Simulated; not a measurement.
SiHF$_{3}$ and related structures: several calculations on one system

Part 1: Relaxation

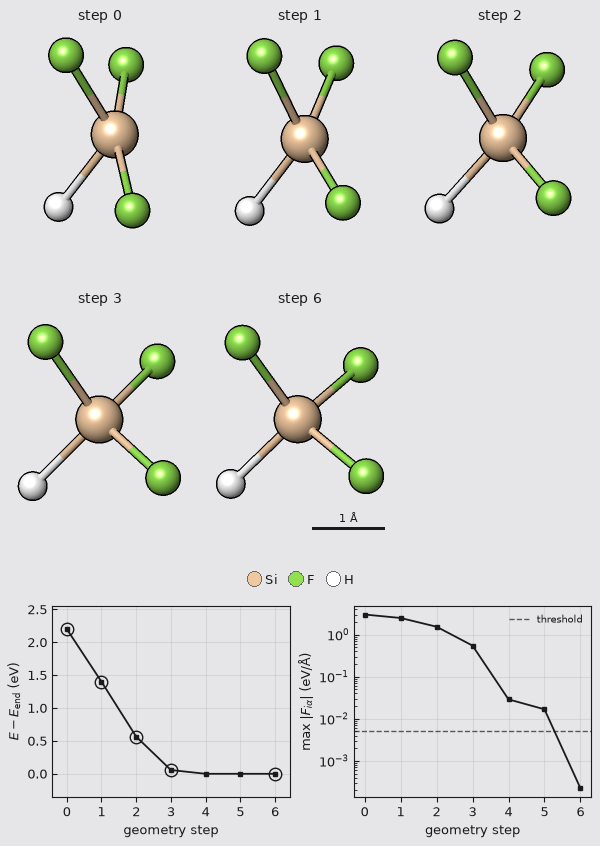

Frames of a relaxation of SiHF3, marked on the history of the run. A ball-and-stick model, seen from a free direction.

It is one of the separated products of a reaction.

All numbers below come from RKS PBE0-D4/def2-TZVP.

Input file:
```yaml
crystal:
  periodic: [false, false, false]
  atoms:
    - {symbol: Si, position_ang: [-0.949012, 0.384023, 1.030319]}
    - {symbol: F, position_ang: [-1.805257, 0.783212, -0.339242]}
    - {symbol: F, position_ang: [-0.643760, 1.883375, 1.461849]}
    - {symbol: H, position_ang: [-2.054890, -0.385330, 1.613940]}
    - {symbol: F, position_ang: [0.143431, -0.267296, 2.163438]}
basis:
  gaussian: {orbitals: def2-TZVP}
hamiltonian: {xc: pbe0, dispersion: d4}
relax: {f_tol: 0.005, max_steps: 200}
```

Command:
```bash
dft run in.yaml --threads 4 --pin off --events-out ev --progress --plain --max-ram 46080MiB --backend cpu
```

### Describe the path.

The energy falls by 2.203 eV in 6 geometry steps. The largest force component goes from 3 to 0.00022 eV/Å. The largest move after the best rigid fit is that of F5, 0.63 Å. Largest moves by element: F 0.63 Å, H 0.40 Å, Si 0.24 Å. Some distances before and after: Si1–F5 1.703 → 1.573 Å, Si1–F2 1.664 → 1.573 Å, Si1–F3 1.590 → 1.573 Å, Si1–H4 1.468 → 1.461 Å. Bond angles that change, for instance: F2–Si1–F5 165.8° → 108.3°, H4–Si1–F5 91.0° → 110.7°, F2–Si1–H4 93.7° → 110.7°. From step 0 to 1: F5 moves most (0.18 Å), energy −0.802 eV. From step 1 to 2: F atoms move most (0.20 Å), energy −0.836 eV. From step 2 to 3: F atoms move most (0.20 Å), energy −0.508 eV. From step 3 to 6: F atoms move most (0.08 Å), energy −0.058 eV.

Part 2: Relaxation

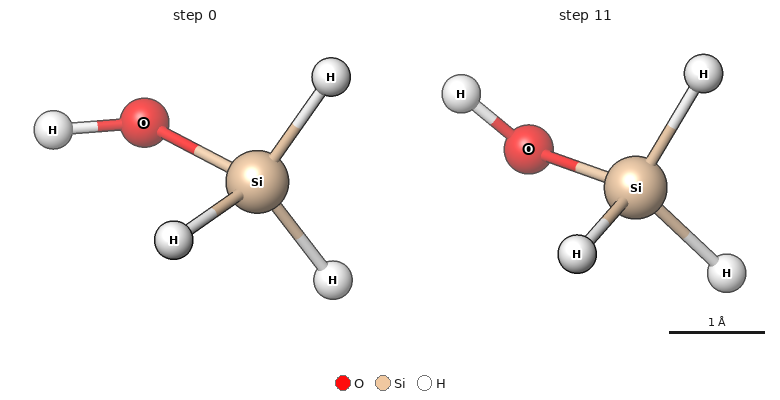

The structure of SiH4O before (left) and after (right) a relaxation, at one scale.

Style: ball-and-stick. Shown from a free direction.

It is one of the separated products of a reaction.

Method: RKS PBE0-D4/def2-TZVP.

Input
```yaml
crystal:
  periodic: [false, false, false]
  atoms:
    - {symbol: O, position_ang: [0.244404, -0.210064, -0.203238]}
    - {symbol: Si, position_ang: [0.027458, 0.032353, -1.901176]}
    - {symbol: H, position_ang: [1.104195, -0.575566, 0.126856]}
    - {symbol: H, position_ang: [-0.048532, 1.470489, -2.201445]}
    - {symbol: H, position_ang: [1.298044, -0.537082, -2.412141]}
    - {symbol: H, position_ang: [-1.116211, -0.765621, -2.370130]}
basis:
  gaussian: {orbitals: def2-TZVP}
hamiltonian: {xc: pbe0, dispersion: d4}
relax: {f_tol: 0.005, max_steps: 200}
```

Launched with:
```bash
dft run in.yaml --threads 4 --pin off --events-out ev --progress --plain --max-ram 46080MiB --backend cpu
```

Describe what moved and what it gained.

Over 9 accepted moves (11 points after the start) the energy falls by 22.5 kJ/mol. The largest force component goes from 2.5 to 0.0032 eV/Å. The line search rejected the trial steps at points 6, 8 of the run, counted from 0. The atom that moves furthest after the best rigid fit is H3 (0.42 Å). Largest moves by element: H 0.42 Å, O 0.29 Å, Si 0.14 Å. Among the contacts that change: O1–Si2 1.729 → 1.648 Å, O1–H3 0.991 → 0.958 Å, Si2–H4 1.471 → 1.489 Å, Si2–H6 1.471 → 1.480 Å. Bond angles that change, for instance: O1–Si2–H5 100.2° → 111.7°, H4–Si2–H6 115.2° → 109.9°, O1–Si2–H6 109.5° → 105.9°. Among other motions, groups turn about O1–Si2 by about 55°.

Part 3: Reaction

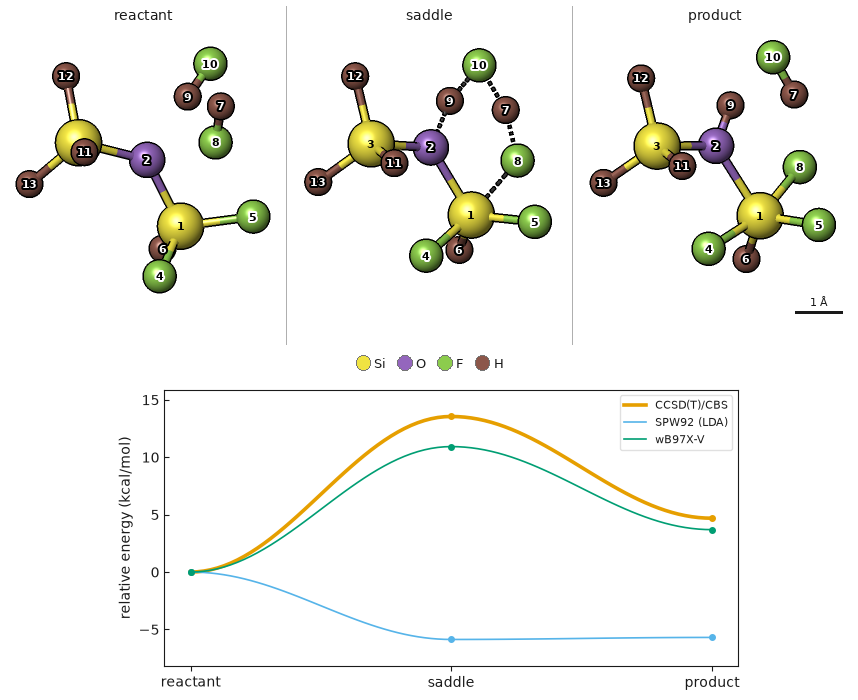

A reaction step of Si2H6OF4, with its energy diagram. The picture is a ball-and-stick view, seen from a free direction. Dashed sticks mark bonds that form or break.

Stationary points at PBE0-D4/def2-TZVP, single-point energies with CCSD(T)/CBS, SPW92 (LDA), wB97X-V (def2-TZVPP where no basis is named). The energies are electronic, without zero-point or thermal terms, and both ends are the minima reached downhill from the saddle, with any fragments still in contact. CCSD(T)/CBS stands for a frozen-core estimate: MP2 correlation extrapolated from def2-TZVPP and def2-QZVPP, CCSD(T) minus MP2 from the smaller set.

Question: Describe the step and its energetics.

Answer: Counted by bonded pieces, the reactant holds HF + HF + Si₂H₄OF₂ and the product holds HF + Si₂H₅OF₃. From the reactant over the saddle to the product, bonds form: Si1–F8 (3.04 → 1.93 → 1.70 Å), O2–H9 (1.65 → 1.17 → 0.99 Å), H7–F10 (1.70 → 1.17 → 0.96 Å). Bonds break: H7–F8 (0.94 → 1.11 → 1.55 Å), H9–F10 (0.95 → 1.16 → 1.61 Å). The saddle has one imaginary mode, 681i cm⁻¹. With CCSD(T)/CBS the barrier is 13.5 kcal/mol from the reactant and 8.9 kcal/mol from the product, and the product lies 4.7 kcal/mol above the reactant.

```csv
level,barrier from the reactant (kcal/mol),barrier from the product (kcal/mol),the product less the reactant (kcal/mol)
CCSD(T)/CBS,13.5,8.9,4.7
SPW92 (LDA),−5.9,−0.2,−5.7
wB97X-V,10.9,7.2,3.7
```

Against CCSD(T)/CBS, wB97X-V comes closest on the barrier from the reactant (−2.6 kcal/mol) and SPW92 (LDA) misses most (−19.4 kcal/mol).

Run times: 11 of the runs behind this (inputs of 5 to 13 atoms) needed 1.6 s to 1.7 min of wall time each (median 3.1 s), on 4 threads of AMD EPYC 7R13, plus one NVIDIA H100 GPU for 9 of the runs. Among them: wB97X-V/def2-TZVPP (3 runs, 13 atoms), 2.7 to 3.1 s each on one NVIDIA H100 GPU, with 4 threads; PBE0-D4/def2-TZVP relaxation (2 runs, 5 to 6 atoms), 7 to 9.5 s each on 4 threads; PBE0-D4/def2-TZVP vibrational analysis (3 runs, 13 atoms), 75 s to 1.7 min each on one NVIDIA H100 GPU, with 4 threads. Each time covers all that its run computed. The hosts and some GPUs were shared with other jobs. The program was a development build.
